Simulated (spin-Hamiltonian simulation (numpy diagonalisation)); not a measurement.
# Powder EPR of Mo⁵⁺ at 9.8 GHz

The curve is the simulated first-derivative EPR signal of Mo⁵⁺ in a powder at 9.8 GHz. The parameters are chosen ones, not those of a real sample.

| parameter | value |
| --- | --- |
| electron spin S | 1/2 |
| g along x, y, z | 1.9523, 1.9733, 1.9724 |
| A(⁹⁵Mo) along x, y, z (MHz) | 85.8, 106, 174 |
| isotopes | natural |
| microwave frequency (GHz) | 9.8 |
| line width, peak to peak (mT) | 1.5 |

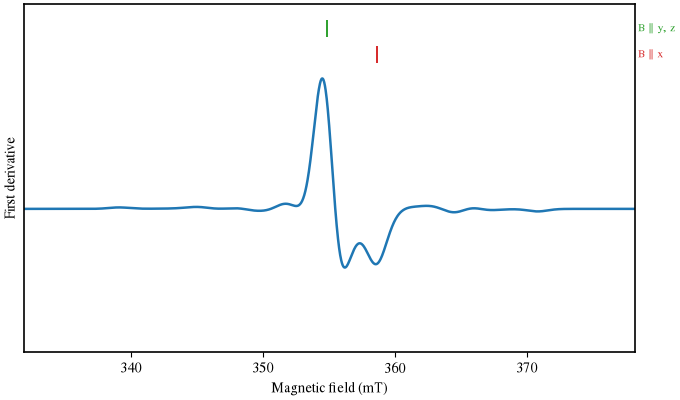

The marks above the curve show where single crystallites absorb with the field along the named axis, hyperfine splitting left out.

## Questions

1. Where does the main signal, that of atoms without a nuclear spin, begin and end, and which g values belong to these fields?

## Answers

1. Apart from the line width, near 354.8 and 358.6 mT. With g = hν/(μ_B B) = 71.448 × ν (GHz) / B (mT) these are g = 1.973 and 1.952.
